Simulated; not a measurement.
# A thicker film of SrZrO3 (001), SrO faces from four thinner ones

In a field along its normal an insulating film takes a dipole p. Written as a length, p/(ε₀AE), it should grow by 1 − 1/ε for each ångström added.

How it was computed: unnamed code, plane waves with PAW datasets (the program's set soft_2), PBE; perovskite films relaxed at a bulk in-plane lattice constant near the measured one, then held in weak fields of both signs with a dipole correction (A is the cell's area, E the outer field).

```tsv
run	distance between the outer atoms (Å)	p/(ε₀AE) (Å)
2 units	8.433	8.803
3 units	12.642	12.042
4 units	16.851	15.314
5 units	21.059	18.593
6 units	25.267	?
```

Q: Estimate the withheld value from the rows shown.

A least-squares line through the 4 rows shown has slope 0.7756 and intercept 2.2508; no row lies more than 0.014 Å off it. That slope means ε = 1/(1 − 0.7756) = 4.46. At 25.267 it gives 0.7756 × 25.267 + 2.2508 = 21.848 Å, beyond the rows fitted. Rounding and scatter of the rows alone allow about ±0.023 Å there.

The run itself gives 21.873 Å: a miss of +0.025 Å, or 0.1 % of the value. The length is met to within 1 %, though ε is more sensitive than the length: the two thickest films give ε = 4.53.

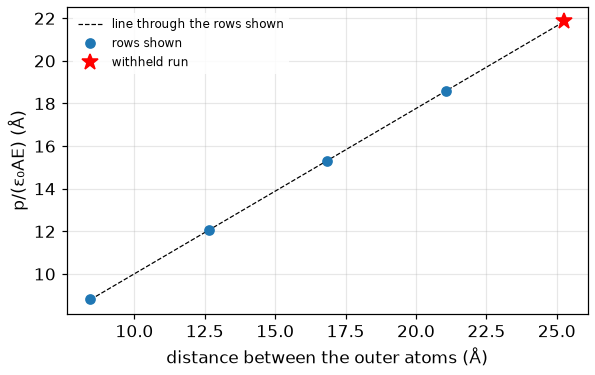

The fit and the withheld run.

**Limits.** This is the electronic response alone. A unit is one step of the cut along the normal (a plane, a pair of planes or a cell), and the layers relax along it, away from their bulk spacing where the functional's lattice constant differs from the one held.

Wall times in the study that this comes from, which may hold more runs than are used here, all on 4 threads of Arm Neoverse V1, shared host:

| run | level | formula | atoms | k-mesh | cutoff | runs | wall time |
| --- | --- | --- | --- | --- | --- | --- | --- |
| relaxation of atoms | PBE | Sr3Zr2O7 | 12 | 6×6×1 | 420 eV | 3 | 42 to 44 s each |
| SCF | PBE | Sr3Zr2O7 | 12 | 6×6×1 | 420 eV | 3 | 9.9 to 12 s each |
| relaxation of atoms | PBE | Sr4Zr3O10 | 17 | 6×6×1 | 420 eV | 1 | 80 s |
| SCF | PBE | Sr4Zr3O10 | 17 | 6×6×1 | 420 eV | 3 | 19 to 23 s each |
| relaxation of atoms | PBE | Sr5Zr4O13 | 22 | 6×6×1 | 420 eV | 3 | 2.5 to 2.6 min each |
| SCF | PBE | Sr5Zr4O13 | 22 | 6×6×1 | 420 eV | 3 | 32 to 40 s each |
| relaxation of atoms | PBE | Sr6Zr5O16 | 27 | 6×6×1 | 420 eV | 3 | 3.4 to 3.7 min each |
| SCF | PBE | Sr6Zr5O16 | 27 | 6×6×1 | 420 eV | 3 | 49 to 62 s each |
| relaxation of atoms | PBE | Sr7Zr6O19 | 32 | 6×6×1 | 420 eV | 1 | 4.5 min |
| SCF and DOS | PBE | Sr7Zr6O19 | 32 | 6×6×1 | 420 eV | 1 | 68 s |
| SCF | PBE | Sr7Zr6O19 | 32 | 6×6×1 | 420 eV | 2 | 80 s each |
| SCF and bands | PBE | SrZrO3 | 5 | 8×8×8 | 420 eV | 1 | 2.3 s |
| align-bands (post-processing) | PBE | Sr7Zr6O19 | 32 | – | – | 2 | 0.07 to 0.09 s each |
| SCF | HSE06 | SrZrO3 | 5 | 6×6×6 | 420 eV | 1 | 16 s |

[Logs are printed without paths, hosts, clocks, repeated set-up lines and the standing remarks that a program may print on its own settings, such as how far it seeks lower states.]
